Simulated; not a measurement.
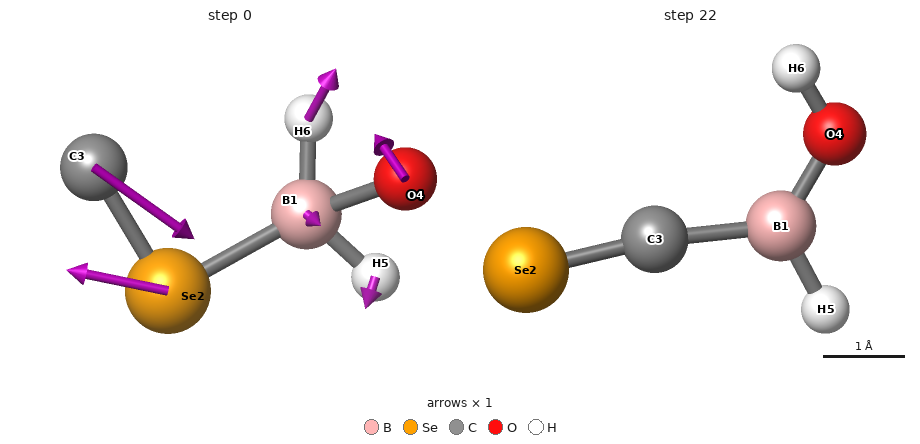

The structure of CH₂BOSe (charge +1) before (left) and after (right) a relaxation, at one scale. The purple arrows give the displacements, at their true length.

A ball-and-stick model, seen at a tilt.



Level of theory: RKS PBE-D4/def2-SVP. Set-up: force threshold 0.03 eV/Å; at most 250 steps.

> Summarise the run.

C3 moves most after the best rigid fit: 1.57 Å. Largest moves by element: C 1.57 Å, Se 1.29 Å, H 0.87 Å, O 0.82 Å, B 0.26 Å. Some distances before and after: B1–Se2 1.993 → 3.221 Å, B1–C3 2.769 → 1.584 Å, B1–H6 1.181 → 2.005 Å, O4–H6 1.574 → 0.978 Å. New bonds form: B1–C3 (2.77 → 1.58 Å), O4–H6 (1.57 → 0.98 Å). Bonds break: B1–H6 (1.18 → 2.00 Å), B1–Se2 (1.99 → 3.22 Å). Bond angles that change, for instance: O4–B1–H5 72.6° → 122.3°. After 21 accepted moves (22 points after the start) the energy has fallen by 222.4 kcal/mol. The largest force component goes from 2.9 to 0.018 eV/Å. The line search rejected the trial step at point 9 of the run, counted from 0.

The run behind this (6 atoms in its input) took 13 s of wall time on 2 threads of AMD EPYC 9R45. Launch command: `dft run in.yaml --threads 2 --pin off --events-out ev --progress --plain --max-ram 4352MiB`. The host was shared with other jobs. The program was a development build.
